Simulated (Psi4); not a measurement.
# Run report: C₃H₅ (charge +1), single-point calculation

- system: C₃H₅, charge +1
- method: OMP2/6-311+G**, RHF (Psi4 1.11)

The geometry is that of the parent species in another charge or spin state. The geometry comes from this level: PBE0-D4/def2-TZVP.

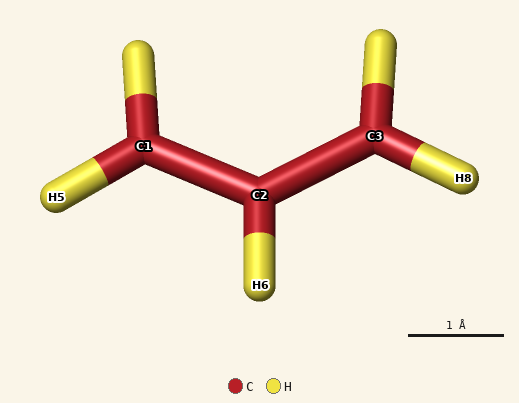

*The structure (stick view, seen at a tilt; atoms are numbered from 1 in the order of the input).*

Bond lengths as drawn: C–C 1.38 Å and C–H 1.08 to 1.09 Å.

Input file (run.py)
```python
import numpy as np
from ase.calculators.psi4 import Psi4
from ase.io import read

atoms = read('c3h5.xyz')
calc = Psi4(atoms=atoms, method='omp2', basis='6-311+G**', memory='1600MB', num_threads=1, charge=1, multiplicity=1, label='c3h5', reference='rhf')
calc.psi4.set_options({'puream': True, 'e_convergence': 1e-09, 'd_convergence': 1e-08, 'scf_type': 'pk', 'num_frozen_docc': 3})
atoms.calc = calc

print(f'energy: {atoms.get_potential_energy():.6f} eV')
```

File c3h5.xyz
```
8
C3H5
C     -0.457100     0.959200    -0.623300
C      0.342900     0.233000     0.231900
C      0.220600    -1.119900     0.463300
H     -1.255800     0.480900    -1.179400
H     -0.314100     2.022300    -0.765500
H      1.128300     0.766400     0.762900
H     -0.544000    -1.703500    -0.037600
H      0.879200    -1.638400     1.147600
```

Hardware: 1 thread of Intel Xeon (Granite Rapids), 192 GiB of memory available, shared host.

Launch command:
```bash
python run.py
```

The program's output
```
=> Loading Basis Set <=

    Name: 6-311+G**
    Role: ORBITAL
    Keyword: BASIS

         ---------------------------------------------------------
                                   SCF
                              RHF Reference
                        1 Threads,   1525 MiB Core
         ---------------------------------------------------------

  ==> Geometry <==

    Molecular point group: c1
    Full point group: C1

    Geometry (in Angstrom), charge = 1, multiplicity = 1:

       Center              X                  Y                   Z               Mass
    ------------   -----------------  -----------------  -----------------  -----------------
         C           -0.485598838900     0.939834717552    -0.642555688190    12.000000000000
         C            0.314401161100     0.213634717552     0.212644311810    12.000000000000
         C            0.192101161100    -1.139265282448     0.444044311810    12.000000000000
         H           -1.284298838900     0.461534717552    -1.198655688190     1.007825032230
         H           -0.342598838900     2.002934717552    -0.784755688190     1.007825032230
         H            1.099801161100     0.747034717552     0.743644311810     1.007825032230
         H           -0.572498838900    -1.722865282448    -0.056855688190     1.007825032230
         H            0.850701161100    -1.657765282448     1.128344311810     1.007825032230

  Running in c1 symmetry.

  Rotational constants: A =      1.83431  B =      0.34825  C =      0.29268 [cm^-1]
  Rotational constants: A =  54991.33084  B =  10440.16609  C =   8774.34654 [MHz]
  Nuclear repulsion =   65.147597173527217

  Charge       = 1
  Multiplicity = 1
  Electrons    = 22
  Nalpha       = 11
  Nbeta        = 11

  ==> Algorithm <==

  SCF Algorithm Type is PK.
  DIIS enabled.
  MOM disabled.
  Fractional occupation disabled.
  Guess Type is SAD.
  Energy threshold   = 1.00e-09
  Density threshold  = 1.00e-08
  Integral threshold = 1.00e-12

  ==> Primary Basis <==

  Basis Set: 6-311+G**
    Blend: 6-311+G**
    Number of shells: 50
    Number of basis functions: 96
    Number of Cartesian functions: 99
    Spherical Harmonics?: true
    Max angular momentum: 2

  ==> Integral Setup <==

  Using in-core PK algorithm.
   Calculation information:
      Number of atoms:                   8
      Number of AO shells:              50
      Number of primitives:             87
      Number of atomic orbitals:        99
      Number of basis functions:        96

      Integral cutoff                 1.00e-12
      Number of threads:                 1

  Performing in-core PK
  Using 21682992 doubles for integral storage.
  We computed 790432 shell quartets total.
  Whereas there are 813450 unique shell quartets.

  ==> DiskJK: Disk-Based J/K Matrices <==

    J tasked:                  Yes
    K tasked:                  Yes
    wK tasked:                  No
    Memory [MiB]:             1144
    Schwarz Cutoff:          1E-12

  Minimum eigenvalue in the overlap matrix is 1.0673032145E-04.
  Reciprocal condition number of the overlap matrix is 1.2937550142E-05.
    Using symmetric orthogonalization.

  ==> Pre-Iterations <==

  SCF Guess: Superposition of Atomic Densities via on-the-fly atomic UHF (no occupation information).

   -------------------------
    Irrep   Nso     Nmo
   -------------------------
     A         96      96
   -------------------------
    Total      96      96
   -------------------------

  ==> Iterations <==

                        Total Energy        Delta E     RMS |[F,P]|

   @RHF iter SAD:  -115.60253399110643   -1.15603e+02   0.00000e+00
   @RHF iter   1:  -116.16214568797542   -5.59612e-01   2.88189e-03 DIIS/ADIIS
   @RHF iter   2:  -116.21356243881297   -5.14168e-02   8.81350e-04 DIIS/ADIIS
   @RHF iter   3:  -116.21840796211831   -4.84552e-03   3.70551e-04 DIIS/ADIIS
   @RHF iter   4:  -116.21918122644263   -7.73264e-04   4.50914e-05 DIIS
   @RHF iter   5:  -116.21921027709560   -2.90507e-05   1.98112e-05 DIIS
   @RHF iter   6:  -116.21921479766947   -4.52057e-06   5.17104e-06 DIIS
   @RHF iter   7:  -116.21921517220383   -3.74534e-07   8.58705e-07 DIIS
   @RHF iter   8:  -116.21921518126302   -9.05919e-09   9.27896e-08 DIIS
   @RHF iter   9:  -116.21921518135491   -9.18874e-11   1.72031e-08 DIIS
   @RHF iter  10:  -116.21921518135670   -1.79057e-12   7.46212e-09 DIIS
  Energy and wave function converged.

  ==> Post-Iterations <==

    Orbital Energies [Eh]
    ---------------------

    Doubly Occupied:

       1A    -11.553321     2A    -11.553293     3A    -11.477301
       4A     -1.344483     5A     -1.188188     6A     -1.020153
       7A     -0.924634     8A     -0.879388     9A     -0.818307
      10A     -0.764095    11A     -0.653127

    Virtual:

      12A     -0.227384    13A     -0.084044    14A     -0.065843
      15A     -0.060909    16A     -0.059688    17A     -0.031242
      18A     -0.022542    19A     -0.017351    20A      0.000186
      21A      0.008340    22A      0.025789    23A      0.030888
      24A      0.056461    25A      0.062529    26A      0.098407
      27A      0.114466    28A      0.122411    29A      0.165150
      30A      0.180282    31A      0.244023    32A      0.284189
      33A      0.318908    34A      0.354634    35A      0.441186
      36A      0.465766    37A      0.487374    38A      0.507588
      39A      0.537270    40A      0.590735    41A      0.598660
      42A      0.640978    43A      0.691280    44A      0.692893
      45A      0.728417    46A      0.739518    47A      0.774459
      48A      0.822274    49A      0.860037    50A      0.970547
      51A      1.005351    52A      1.083869    53A      1.120828
      54A      1.376443    55A      1.404890    56A      1.430393
      57A      1.485768    58A      1.554822    59A      1.585924
      60A      1.614470    61A      1.633141    62A      1.691865
      63A      1.771457    64A      1.787263    65A      1.879611
      66A      1.923552    67A      1.939956    68A      2.018450
      69A      2.188332    70A      2.220384    71A      2.241699
      72A      2.242637    73A      2.284655    74A      2.334613
      75A      2.472203    76A      2.601536    77A      2.608342
      78A      2.643253    79A      2.657706    80A      2.735584
      81A      2.794983    82A      2.817858    83A      2.823439
      84A      2.918664    85A      3.013799    86A      3.063253
      87A      3.325967    88A      3.440086    89A      3.621005
      90A      3.825659    91A      3.889825    92A      4.144788
      93A      4.463569    94A     24.613163    95A     24.861291
      96A     25.064818

    Final Occupation by Irrep:
              A
    DOCC [    11 ]
    NA   [    11 ]
    NB   [    11 ]

  @RHF Final Energy:  -116.21921518135670

   => Energetics <=

    Nuclear Repulsion Energy =             65.1475971735272168
    One-Electron Energy =                -278.3810459853602310
    Two-Electron Energy =                  97.0142336304762978
    Total Energy =                       -116.2192151813567023

Computation Completed

Properties will be evaluated at   0.000000,   0.000000,   0.000000 [a0]

Properties computed using the SCF density matrix

 Multipole Moments:

 ------------------------------------------------------------------------------------
     Multipole            Electronic (a.u.)      Nuclear  (a.u.)        Total (a.u.)
 ------------------------------------------------------------------------------------

 L = 1.  Multiply by 2.5417464519 to convert [e a0] to [Debye]
 Dipole X            :         -0.0291441           -0.2333307           -0.2624748
 Dipole Y            :         -0.0199147           -0.1585508           -0.1784656
 Dipole Z            :         -0.0197578           -0.1577559           -0.1775137
 Magnitude           :                                                    0.3636676

 ------------------------------------------------------------------------------------

	total time  =          2 seconds =       0.03 minutes
  Constructing Basis Sets for DFOCC...

   => Loading Basis Set <=

    Name: (6-311+G** AUX)
    Role: JKFIT
    Keyword: DF_BASIS_SCF

   => Loading Basis Set <=

    Name: (6-311+G** AUX)
    Role: RIFIT
    Keyword: DF_BASIS_CC

  Module DFOCC Options:
  ----------------------------------------------------------------------------
  ACTIVE                        => (empty)
  BASIS_RELATIVISTIC            => (empty)
  BENCH                         => (empty)
  CC_DIIS_MAX_VECS              => (empty)
  CC_DIIS_MIN_VECS              => (empty)
  CC_LAMBDA                     => (empty)
  CC_MAXITER                    => (empty)
  CC_TYPE                       => (empty)
  CHOLESKY                      => FALSE           !
  CHOLESKY_TOLERANCE            => (empty)
  CI_TYPE                       => (empty)
  COMPUT_S2                     => (empty)
  CUBEPROP_BASIS_FUNCTIONS      => (empty)
  CUBEPROP_FILEPATH             => (empty)
  CUBEPROP_ISOCONTOUR_THRESHOLD => (empty)
  CUBEPROP_ORBITALS             => (empty)
  CUBEPROP_TASKS                => (empty)
  CUBIC_BASIS_TOLERANCE         => (empty)
  CUBIC_BLOCK_MAX_POINTS        => (empty)
  CUBIC_GRID_OVERAGE            => (empty)
  CUBIC_GRID_SPACING            => (empty)
  CUTOFF                        => (empty)
  DDX                           => (empty)
  DEBUG                         => (empty)
  DERTYPE                       => (empty)
  DF_BASIS_CC                   => (empty)
  DIE_IF_NOT_CONVERGED          => (empty)
  DKH_ORDER                     => (empty)
  DOCC                          => (empty)
  DO_DIIS                       => (empty)
  DO_LEVEL_SHIFT                => (empty)
  DO_SCS                        => FALSE           !
  DO_SOS                        => FALSE           !
  E3_SCALE                      => (empty)
  EKT_IP                        => (empty)
  EXTERNAL_POTENTIAL_SYMMETRY   => (empty)
  E_CONVERGENCE                 => 1e-09           !
  FREEZE_CORE                   => (empty)
  FREEZE_CORE_POLICY            => (empty)
  FROZEN_DOCC                   => (empty)
  FROZEN_UOCC                   => (empty)
  HESS_TYPE                     => (empty)
  INTEGRAL_CUTOFF               => (empty)
  INTEGRAL_PACKAGE              => (empty)
  LEVEL_SHIFT                   => (empty)
  LINEQ_SOLVER                  => (empty)
  LITERAL_CFOUR                 => (empty)
  LS_THC_BASIS_TOLERANCE        => (empty)
  LS_THC_DF                     => (empty)
  LS_THC_PRUNING_SCHEME         => (empty)
  LS_THC_RADIAL_POINTS          => (empty)
  LS_THC_SPHERICAL_POINTS       => (empty)
  LS_THC_S_EPSILON              => (empty)
  LS_THC_WEIGHTS_TOLERANCE      => (empty)
  MAT_NUM_COLUMN_PRINT          => (empty)
  MAX_MOGRAD_CONVERGENCE        => (empty)
  MAX_RADIAL_MOMENT             => (empty)
  MBIS_D_CONVERGENCE            => (empty)
  MBIS_MAXITER                  => (empty)
  MBIS_PRUNING_SCHEME           => (empty)
  MBIS_RADIAL_POINTS            => (empty)
  MBIS_SPHERICAL_POINTS         => (empty)
  MOLDEN_WITH_VIRTUAL           => (empty)
  MOLDEN_WRITE                  => (empty)
  MO_DIIS_NUM_VECS              => (empty)
  MO_MAXITER                    => (empty)
  MO_STEP_MAX                   => (empty)
  MP2_AMP_TYPE                  => (empty)
  MP2_OS_SCALE                  => (empty)
  MP2_SOS_SCALE                 => (empty)
  MP2_SOS_SCALE2                => (empty)
  MP2_SS_SCALE                  => (empty)
  MP2_TYPE                      => (empty)
  MP_TYPE                       => (empty)
  NAT_ORBS                      => FALSE           !
  NUM_FROZEN_DOCC               => 3               !
  NUM_FROZEN_UOCC               => (empty)
  NUM_GPUS                      => (empty)
  OCC_ORBS_PRINT                => (empty)
  OEPROP                        => (empty)
  OO_SCALE                      => (empty)
  OPT_METHOD                    => (empty)
  ORBITAL_OPTIMIZER_PACKAGE     => (empty)
  ORB_OPT                       => TRUE            !
  ORB_RESP_SOLVER               => (empty)
  ORTH_TYPE                     => (empty)
  PARENT_SYMMETRY               => (empty)
  PCG_BETA_TYPE                 => (empty)
  PCG_CONVERGENCE               => (empty)
  PCG_MAXITER                   => (empty)
  PCM                           => (empty)
  PE                            => (empty)
  PPL_TYPE                      => (empty)
  PRINT                         => (empty)
  PRINT_NOONS                   => (empty)
  PROPERTIES                    => (empty)
  PROPERTIES_ORIGIN             => (empty)
  PUREAM                        => TRUE            !
  QCHF                          => (empty)
  QC_MODULE                     => (empty)
  RAS1                          => (empty)
  RAS2                          => (empty)
  RAS3                          => (empty)
  RAS4                          => (empty)
  READ_SCF_3INDEX               => (empty)
  REGULARIZATION                => (empty)
  REG_PARAM                     => (empty)
  RELATIVISTIC                  => (empty)
  REMP_A                        => (empty)
  RESTRICTED_DOCC               => (empty)
  RESTRICTED_UOCC               => (empty)
  RMS_MOGRAD_CONVERGENCE        => (empty)
  R_CONVERGENCE                 => (empty)
  SCF_TYPE                      => PK              !
  SCREENING                     => (empty)
  SCS_TYPE                      => (empty)
  SOCC                          => (empty)
  SOS_TYPE                      => (empty)
  TRIPLES_IABC_TYPE             => (empty)
  WFN                           => (empty)
  WFN_TYPE                      => DF-OMP2         !
  WRITER_FILE_LABEL             => (empty)
  ZORA_BASIS_TOLERANCE          => (empty)
  ZORA_NR_DEBUG                 => (empty)
  ZORA_PRUNING_SCHEME           => (empty)
  ZORA_RADIAL_POINTS            => (empty)
  ZORA_SPHERICAL_POINTS         => (empty)

	Warning: cc_lambda option is changed to TRUE
	For this residual convergence, default PCG convergence is:     1.00e-07
	For this energy convergence, default RMS orbital gradient is:     3.16e-07
	For this energy convergence, default MAX orbital gradient is:     2.00e-06

 ==============================================================================
 ==============================================================================
 ==============================================================================

                      DF-OMP2 (DF-OO-MP2)

 ==============================================================================
 ==============================================================================
 ==============================================================================

	MO Hessian type is changed to 'HF'
	MO spaces...

	 FC   OCC   VIR   FV
	----------------------
	  3    8    85    0
	Number of basis functions in the DF-HF basis: 462
	Number of basis functions in the DF-CC basis: 468

	Minimum required memory for amplitudes:     10.58 MB

	Computing DF-MP2 energy using SCF MOs (Canonical DF-MP2)...
	=======================================================================
	Nuclear Repulsion Energy (a.u.)    :    65.14759717352722
	DF-HF Energy (a.u.)                :  -116.21921518135670
	REF Energy (a.u.)                  :  -116.21921518135670
	DF-MP2 Correlation Energy (a.u.)   :    -0.39171564519248
	DF-MP2 Total Energy (a.u.)         :  -116.61093082654918
	=======================================================================

	Number of independent-pairs: 959

 ==============================================================================
 ================ Performing DF-OMP2 iterations... ============================
 ==============================================================================
	            Minimizing DF-MP2-L Functional
	            ------------------------------
 Iter       E_total           DE           RMS MO Grad      MAX MO Grad      RMS T2
 ----    ---------------    ----------     -----------      -----------     ----------
	successfully fired up coupled DIIS...
   1     -116.6180877811     -7.16e-03       4.16e-04         6.81e-03        3.26e-05
   2     -116.6181755730     -8.78e-05       7.19e-05         8.91e-04        3.55e-06
   3     -116.6181796895     -4.12e-06       4.05e-05         7.41e-04        1.30e-07
   4     -116.6181819180     -2.23e-06       3.06e-05         5.85e-04        6.89e-08
   5     -116.6181848913     -2.97e-06       8.46e-06         1.65e-04        3.72e-08
   6     -116.6181850418     -1.50e-07       5.62e-06         9.94e-05        1.20e-08
   7     -116.6181851324     -9.07e-08       2.20e-06         4.43e-05        5.98e-09
   8     -116.6181851413     -8.84e-09       1.58e-06         2.90e-05        2.52e-09
   9     -116.6181851488     -7.54e-09       5.16e-07         1.05e-05        3.36e-09
  10     -116.6181851493     -4.81e-10       3.68e-07         7.87e-06        4.85e-10
  11     -116.6181851496     -3.07e-10       2.15e-07         4.99e-06        6.82e-10
  12     -116.6181851497     -1.39e-10       1.00e-07         2.01e-06        3.06e-10
  13     -116.6181851497     -2.22e-11       6.68e-08         1.35e-06        4.30e-10
  14     -116.6181851498     -1.25e-11       3.34e-08         7.03e-07        1.04e-10
  15     -116.6181851498     -2.49e-12       2.29e-08         4.12e-07        6.93e-11
  16     -116.6181851498     -1.24e-12       1.23e-08         2.13e-07        6.99e-11
  17     -116.6181851498     -3.69e-13       4.41e-09         7.78e-08        1.45e-11

 ==============================================================================
 ======================== DF-OMP2 ITERATIONS ARE CONVERGED ====================
 ==============================================================================

	Computing MP2 energy using optimized MOs...
	=======================================================================
	Nuclear Repulsion Energy (a.u.)    :    65.14759717352722
	DF-HF Energy (a.u.)                :  -116.21921518135670
	REF Energy (a.u.)                  :  -116.21126065177420
	DF-MP2 Correlation Energy (a.u.)   :    -0.39896996840828
	DF-MP2 Total Energy (a.u.)         :  -116.61818514976498
	=======================================================================

	=======================================================================
	================ DF-OMP2 FINAL RESULTS ================================
	=======================================================================
	Nuclear Repulsion Energy (a.u.)    :    65.14759717352722
	DF-HF Energy (a.u.)                :  -116.21921518135670
	REF Energy (a.u.)                  :  -116.21126065177420
	DF-OMP2 Correlation Energy (a.u.)  :    -0.39896996840858
	Edfomp2 - Eref (a.u.)              :    -0.40692449799108
	DF-OMP2 Total Energy (a.u.)        :  -116.61818514976528
	=======================================================================

	total time  =         14 seconds =       0.23 minutes
```

Standard output
```
energy: -3173.342454 eV
```

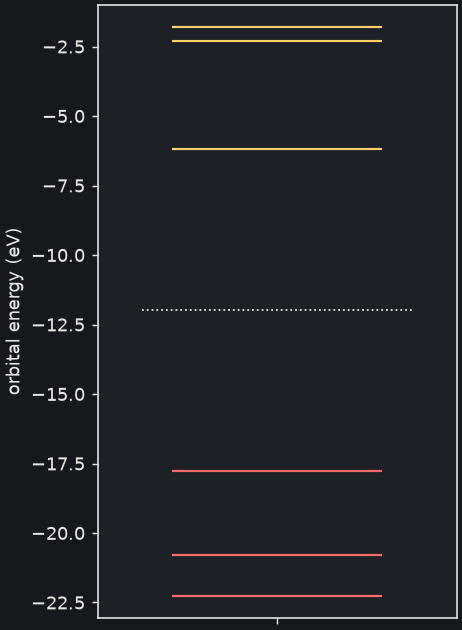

*Orbital energies near the frontier (SCF reference); the dotted line parts filled from empty levels, and levels within 0.02 eV of each other stand side by side.*

Highest filled −17.77 eV, lowest empty −6.19 eV, 11.58 eV apart.

Results in brief

```csv
quantity,value
outcome,converged
total energy,−116.618185 hartree
SCF energy,−116.219215 hartree
MP2 energy,−116.610931 hartree
correlation energy,−0.398970 hartree
basis functions,96
HOMO of the SCF reference,−17.77 eV
LUMO of the SCF reference,−6.19 eV
wall time,17 s
peak memory,0.36 GiB
```
